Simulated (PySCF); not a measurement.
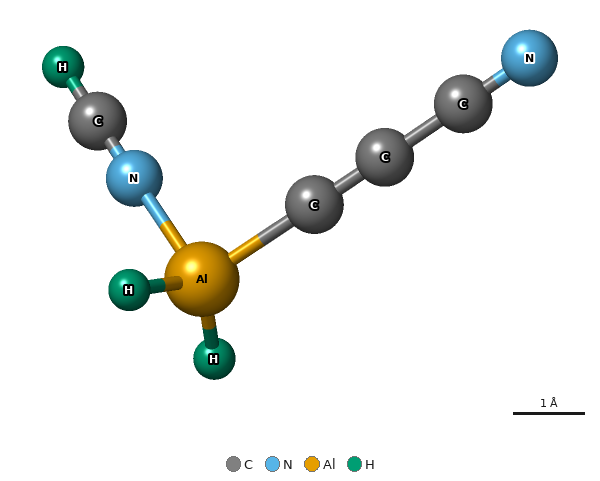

Fig. 1: The input geometry (ball-and-stick view, seen at a tilt). Sticks mark near contacts. Bond lengths as drawn: Al–C 1.96 Å, Al–H 1.59 Å, Al–N 2.05 Å, C–C 1.23 to 1.37 Å, C–H 1.08 Å and C–N 1.15 to 1.16 Å.

**Core-level calculation, with input and output: C₄H₃AlN₂**

The run: core-level calculation of C₄H₃AlN₂, SMILES C#[N+][AlH2-][C]#CC#N. Method and program: delta-SCF UKS HF, pcX-2 on the ionised atom, pcseg-1 elsewhere, spin-free X2C (PySCF 2.14.0).

The run did not end well.

### Input file
```
{"job": {"kind": "xps", "xc": "HF"}, "charge": 0, "multiplicity": 1}
C     -1.124328     2.533519    -0.235373
N     -1.254176     1.421512     0.014141
Al    -1.455072    -0.570734     0.460308
C      0.458787    -0.985640     0.454640
C      1.659891    -1.236645     0.447141
C      3.007104    -1.509259     0.436550
N      4.149524    -1.731349     0.425183
H     -0.997370     3.582319    -0.470930
H     -2.263404    -1.058782    -0.818309
H     -2.131622    -0.465390     1.894693
```

The first line tells a small driver script what to run in PySCF; the rest is the geometry in Å.

Hardware: 1 CPU thread, shared host.

Launched with:
```bash
OMP_NUM_THREADS=1 python <driver script> task.json out
```

### What the program printed
```
ground state, core basis on atom 0 (C), 148 functions
  cycle   1  E = -504.26985610  |g| = 6.42e-01
  cycle   2  E = -504.35907527  |g| = 5.05e-01
  cycle   3  E = -504.41199609  |g| = 1.06e-01
  cycle   4  E = -504.41579936  |g| = 3.30e-02
  cycle   5  E = -504.41612788  |g| = 1.02e-02
  cycle   6  E = -504.41615533  |g| = 4.15e-03
  cycle   7  E = -504.41616147  |g| = 1.22e-03
  cycle   8  E = -504.41616222  |g| = 5.41e-04
  cycle   9  E = -504.41616243  |g| = 2.92e-04
  E(ground) = -504.41616243 Eh
hole in C 1s of atom 0
  cycle   1  E = -493.01240419  |g| = 1.47e+00
[... 529 cycles left out ...]
  cycle   7  E = -489.55934450  |g| = 1.92e-02
  cycle   8  E = -489.56174090  |g| = 1.45e-02
  cycle   9  E = -489.56339044  |g| = 1.17e-02
  cycle  10  E = -489.56397950  |g| = 1.03e-02
  cycle  11  E = -489.56502184  |g| = 8.89e-03
  cycle  12  E = -489.56637326  |g| = 5.70e-03
  cycle  13  E = -489.56652006  |g| = 3.47e-03
  cycle  14  E = -489.56644873  |g| = 3.64e-03
  cycle  15  E = -489.56654883  |g| = 3.35e-04
  cycle  16  E = -489.56654875  |g| = 2.99e-04
  E(ion) = -489.56654875 Eh   <S^2> = 1.3147   hole on atom = 1.000   binding energy = 404.323 eV
```

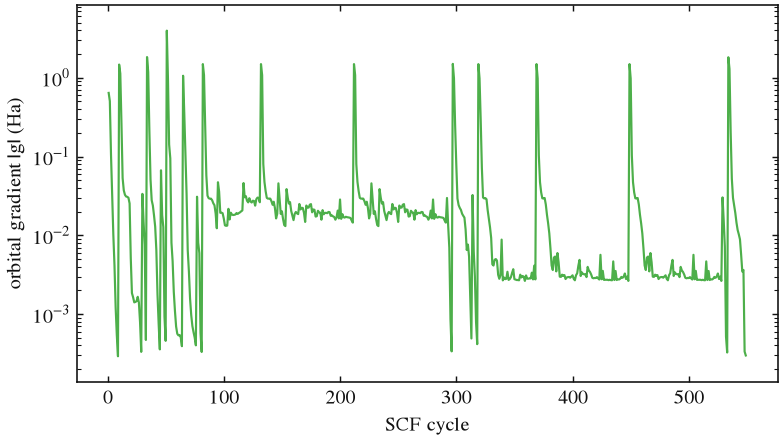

Fig. 2: Convergence of the self-consistent field: orbital gradient |g| against the SCF cycle. All cycles printed in the log are drawn one after another.

### What the run reported

| quantity | value |
| --- | --- |
| outcome | not converged |
| wall time | 2.6 min |
| peak memory | 0.55 GiB |

The run did not converge. At least one of its steps failed, so the values that rest on that step are not results. The core-hole state is spin-contaminated. Checks after the run noted: C1s on atom 3: valence filled by overlap, may be an excited ion; C1s on atom 3: not converged or hole moved; C1s on atom 5: valence filled by overlap, may be an excited ion; C1s on atom 5: not converged or hole moved.

Hardware used: one thread of Arm Neoverse V1. The machine was shared with other jobs.
